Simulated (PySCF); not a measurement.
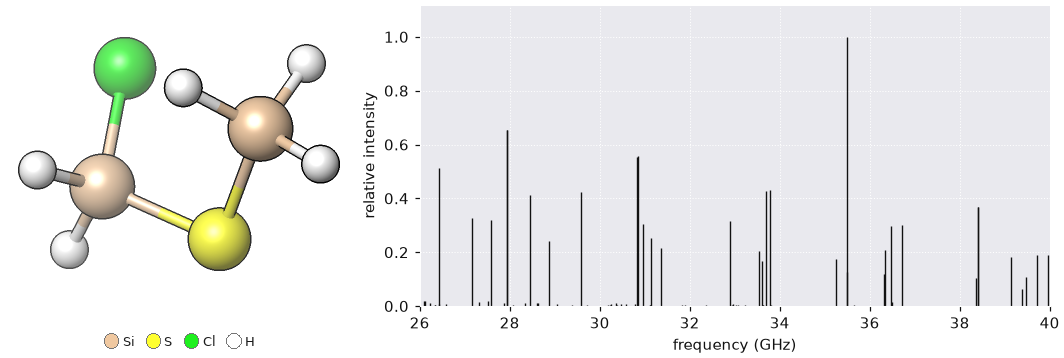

Si₂H₅SCl, SMILES [SiH3]S[SiH2]Cl. Simulated rotational absorption lines between 26 and 40 GHz at 1.5 K: rigid rotor with the equilibrium constants and dipole of one optimised conformer (PBE0-D3(BJ)/def2-SVP, PySCF), commonest isotopes; no centrifugal distortion, hyperfine structure, internal rotation or nuclear-spin weights; lines within 1 MHz of each other are summed.

> What are the rotational constants, and what kind of rotor is it?

Rotational constants A, B, C = 3.783, 1.637, 1.256 GHz; Ray's κ = −0.70, an asymmetric top on the prolate side.

> Which dipole components drive the lines?

|μa|, |μb|, |μc| = 0.37, 0.02, 0.91 D; c-type lines carry 98 % of the intensity in this range.

Note: coarse grid, loose stop and no frequency check, small forces are noise and the end may be a saddle.

The PBE0-D3(BJ)/def2-SVP geometry optimisation behind this (9 atoms in its input) took 26 s on one thread (processor not recorded).
